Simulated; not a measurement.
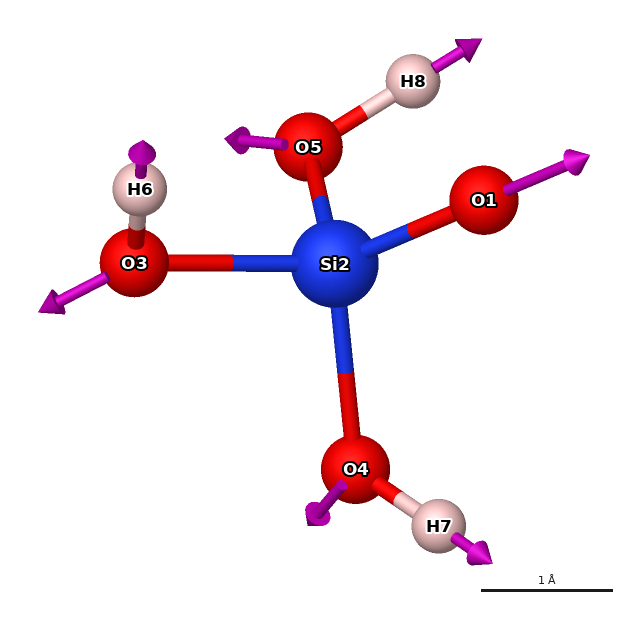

Arrows show the forces on the atoms, 1 Å of arrow for 1 eV/Å; forces under a tenth of the largest aren't drawn. Charge −1, singlet. Level of theory: PBE-D4/def2-TZVPPD.

Q: On which atom is the force largest, and how large is it?

A: On O1: 0.87 eV/Å.

Q: Along which bond is the force strongest?

A: O1–Si2, now 1.558 Å: the forces push its atoms apart, so a first step downhill lengthens it.

List the force components in the frame of the picture (x right, y up, z towards the viewer), in eV/Å.

```json
{"atom": "O1", "Fx": "0.64", "Fy": "0.27", "Fz": "0.52"}
{"atom": "Si2", "Fx": "−0.05", "Fy": "−0.02", "Fz": "−0.05"}
{"atom": "O3", "Fx": "−0.54", "Fy": "−0.28", "Fz": "−0.16"}
{"atom": "O4", "Fx": "−0.27", "Fy": "−0.31", "Fz": "−0.47"}
{"atom": "O5", "Fx": "−0.47", "Fy": "0.05", "Fz": "−0.41"}
{"atom": "H6", "Fx": "0.02", "Fy": "0.27", "Fz": "0.36"}
{"atom": "H7", "Fx": "0.29", "Fy": "−0.20", "Fz": "0.26"}
{"atom": "H8", "Fx": "0.37", "Fy": "0.23", "Fz": "−0.06"}
```

The PBE-D4/def2-TZVPPD single point behind this (8 atoms in its input) took 4.6 s (wall time) on 2 threads of AMD EPYC 7R13. Command: `dft run in.yaml --threads 2 --pin off --events-out ev --progress --plain --max-ram 32768MiB --backend cpu`. The host was shared, so the time is rough. The program was a development build.
